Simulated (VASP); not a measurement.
# bilayer of blue phosphorene: electron bands

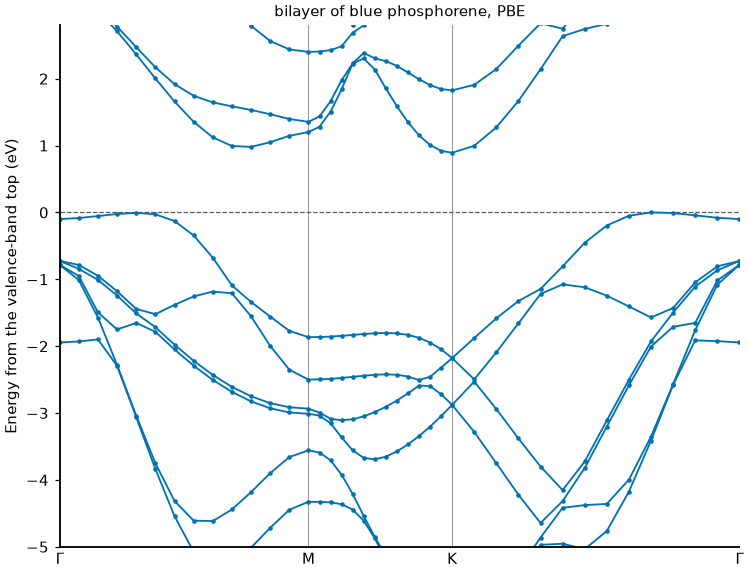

Bilayer of blue phosphorene, with a = 3.250 Å in the plane. These bands were calculated in VASP with the PBE functional (a plane-wave cutoff of 350 eV and 12 × 12 × 1 k-points). Dots are the computed points. Zero is the top of the valence band.

On the lines shown, the highest filled state is between Γ and K (about 31 % of the way from Γ), the lowest empty one at K. The gap between them is 0.89 eV and indirect; the smallest vertical gap is 1.70 eV, between M and Γ (about 46 % of the way from M). Another maximum, between Γ and M (about 31 % of the way from Γ), lies only 6 meV lower. PBE as a rule gives too small a gap, so the measured one is probably larger.

Run time: 7 s on 4 MPI ranks of Intel Xeon 6975P-C (Granite Rapids), shared host (VASP, SCF and bands, PBE+D3(BJ), P, 4 atoms, k-mesh 12×12×1, cutoff 350 eV).
